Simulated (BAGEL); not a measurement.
**UHF/3-21G (density fitting with qzvpp-jkfit) run of CH5Si (SMILES [CH2][SiH3])**

What is the energy change on altering one bond length of CH5Si at UHF/3-21G (density fitting with qzvpp-jkfit)? 

The results are computed with BAGEL 1.2.2.

1 further run of the same task is left out (set aside as unsound or not needed). Runs told in other sessions of the task aren't counted.

## Step 1: Starting point

CH5Si has 7 atoms, charge 0, and is taken as a doublet. SMILES: `[CH2][SiH3]`. Geometry: relaxed at PBE0-D4/def2-TZVP.

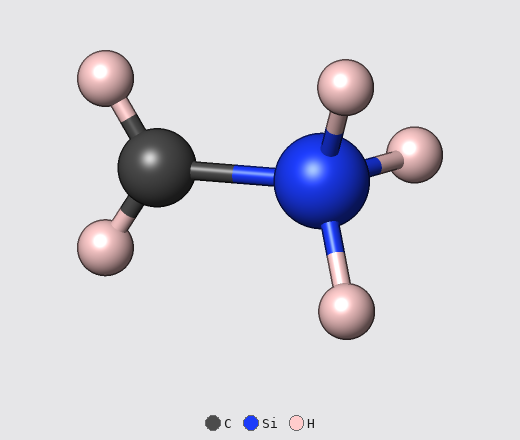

The structure, seen from a chosen angle (carbon dark grey, silicon blue, hydrogen pink).

## Step 2: A single-point energy at UHF/3-21G (density fitting with qzvpp-jkfit)

hf.json reads:

```json
{ "bagel" : [

{
  "title" : "molecule",
  "basis" : "3-21g",
  "df_basis" : "qzvpp-jkfit",
  "angstrom" : true,
  "geometry" : [
    { "atom" : "C", "xyz" : [      -0.172600,      -1.103000,       0.047400 ] },
    { "atom" : "Si", "xyz" : [       0.132300,       0.709800,      -0.029000 ] },
    { "atom" : "H", "xyz" : [      -1.139000,      -1.522200,       0.308500 ] },
    { "atom" : "H", "xyz" : [       0.588300,      -1.834800,      -0.203800 ] },
    { "atom" : "H", "xyz" : [      -0.191200,       1.256600,      -1.379100 ] },
    { "atom" : "H", "xyz" : [      -0.719700,       1.420100,       0.961800 ] },
    { "atom" : "H", "xyz" : [       1.563100,       1.005600,       0.248500 ] }
  ]
},

{
  "title" : "uhf",
  "nopen" : 1
},

{
  "title" : "print",
  "file" : "orbitals.molden",
  "orbitals" : true
}

]}
```

On the command line:

```sh
BAGEL_NUM_THREADS=1 BAGEL hf.json > hf.out
```

Output:

```text
* using 1 threads per process

  ===============================================================
  ===============================================================

  *** Geometry ***

  { "atom" : "C", "xyz" : [     -0.326167,     -2.084368,      0.089573 ] },
  { "atom" : "Si", "xyz" : [      0.250011,      1.341328,     -0.054802 ] },
  { "atom" : "H", "xyz" : [     -2.152398,     -2.876541,      0.582981 ] },
  { "atom" : "H", "xyz" : [      1.111726,     -3.467269,     -0.385126 ] },
  { "atom" : "H", "xyz" : [     -0.361316,      2.374630,     -2.606121 ] },
  { "atom" : "H", "xyz" : [     -1.360036,      2.683600,      1.817539 ] },
  { "atom" : "H", "xyz" : [      2.953831,      1.900309,      0.469597 ] },

  Number of auxiliary basis functions:      293

  Since a DF basis is specified, we compute 2- and 3-index integrals:
    o Being stored without compression. Storage requirement is 0.002 GB

  Number of basis functions:       32
  Number of electrons      :       25

    * METHOD: MOLECULE                             0.06

  *** Open-shell HF ***

  === Nuclear Repulsion ===
    56.0219312436

      * DIIS with orbital gradients will be used.

  === UHF iteration (3-21g) ===
      0       -327.85300292          0.03426224           0.01
      1       -327.89081055          0.00904889           0.01
      2       -327.89498614          0.00378319           0.01
      3       -327.89560588          0.00089258           0.01
      4       -327.89585424          0.00019312           0.01
      5       -327.89591147          0.00006282           0.01
      6       -327.89592749          0.00001978           0.01
      7       -327.89593011          0.00000448           0.01
      8       -327.89593034          0.00000146           0.01
      9       -327.89593036          0.00000058           0.01
     10       -327.89593037          0.00000027           0.01
     11       -327.89593037          0.00000011           0.01
     12       -327.89593037          0.00000004           0.01
     13       -327.89593037          0.00000001           0.01
    * SCF iteration converged.

    * S^2 (UHF) is 0.7627

    * Permanent dipole moment:
           (    0.044815,     0.257873,    -0.004379) a.u.

    * METHOD: UHF                                  0.22

    * METHOD: PRINT                                0.00

  ===============================================================
```

Wall time 0.43 s (1 thread of Arm Neoverse V1, shared host).

## Step 3: The distorted shape, same level

input.json reads:

```json
{ "bagel": [

{
  "title": "molecule",
  "basis": "3-21g",
  "df_basis": "qzvpp-jkfit",
  "angstrom": "true",
  "geometry": [
    { "atom": "C", "xyz": [      -0.387266,      -1.147379,       0.005766 ] },
    { "atom": "Si", "xyz": [      -0.082366,       0.665421,      -0.070634 ] },
    { "atom": "H", "xyz": [      -1.353666,      -1.566579,       0.266866 ] },
    { "atom": "H", "xyz": [       0.373634,      -1.879179,      -0.245434 ] },
    { "atom": "H", "xyz": [      -0.405866,       1.212221,      -1.420734 ] },
    { "atom": "H", "xyz": [      -0.934366,       1.375721,       0.920166 ] },
    { "atom": "H", "xyz": [       1.563100,       1.005600,       0.248500 ] }
  ]
},

{ "title": "uhf", "nopen": 1 },

{ "title": "print", "file": "orbitals.molden", "orbitals": "true" }

]}
```

On the command line:

```sh
BAGEL_NUM_THREADS=1 BAGEL input.json > input.out
```

Output:

```text
* using 1 threads per process

  ===============================================================
  ===============================================================

  *** Geometry ***

  { "atom" : "C", "xyz" : [     -0.731827,     -2.168232,      0.010896 ] },
  { "atom" : "Si", "xyz" : [     -0.155649,      1.257463,     -0.133479 ] },
  { "atom" : "H", "xyz" : [     -2.558058,     -2.960405,      0.504304 ] },
  { "atom" : "H", "xyz" : [      0.706066,     -3.551134,     -0.463803 ] },
  { "atom" : "H", "xyz" : [     -0.766976,      2.290766,     -2.684798 ] },
  { "atom" : "H", "xyz" : [     -1.765696,      2.599736,      1.738862 ] },
  { "atom" : "H", "xyz" : [      2.953831,      1.900309,      0.469597 ] },

  Number of auxiliary basis functions:      293

  Since a DF basis is specified, we compute 2- and 3-index integrals:
    o Being stored without compression. Storage requirement is 0.002 GB

  Number of basis functions:       32
  Number of electrons      :       25

    * METHOD: MOLECULE                             0.06

  *** Open-shell HF ***

  === Nuclear Repulsion ===
    55.2570633545

      * DIIS with orbital gradients will be used.

  === UHF iteration (3-21g) ===
      0       -327.84009360          0.03407346           0.01
      1       -327.87847838          0.00924326           0.01
      2       -327.88283944          0.00386539           0.01
      3       -327.88348948          0.00092268           0.01
      4       -327.88374928          0.00019953           0.02
      5       -327.88380719          0.00006762           0.01
      6       -327.88382402          0.00002214           0.01
      7       -327.88382704          0.00000587           0.01
      8       -327.88382743          0.00000170           0.01
      9       -327.88382747          0.00000086           0.01
     10       -327.88382747          0.00000048           0.01
     11       -327.88382747          0.00000023           0.02
     12       -327.88382748          0.00000012           0.02
     13       -327.88382748          0.00000003           0.02
     14       -327.88382748          0.00000002           0.02
     15       -327.88382748          0.00000001           0.02
    * SCF iteration converged.

    * S^2 (UHF) is 0.7630

    * Permanent dipole moment:
           (    0.196397,     0.300240,     0.026090) a.u.

    * METHOD: UHF                                  0.36

    * METHOD: PRINT                                0.00

  ===============================================================
```

Wall time 0.57 s (1 thread of Arm Neoverse V1, shared host).

## Step 4: Outcome

Level: UHF/3-21G (density fitting with qzvpp-jkfit).

```
                                                          quantity          value
                                         first shape: total energy  -327.89593 Eh
                                        first shape: dipole moment         0.67 D
                                                 first shape: ⟨S²⟩          0.763
                                     distorted shape: total energy  -327.88383 Eh
                                    distorted shape: dipole moment         0.91 D
                                             distorted shape: ⟨S²⟩          0.763
energy change with the Si2–H7 bond stretched from 1.487 to 1.710 Å       0.329 eV
```

What this shows: With the Si2–H7 bond stretched from 1.487 to 1.710 Å the energy rises by 0.33 eV (7.6 kcal/mol). The first shape isn't relaxed at this level, so the change isn't measured from a minimum.
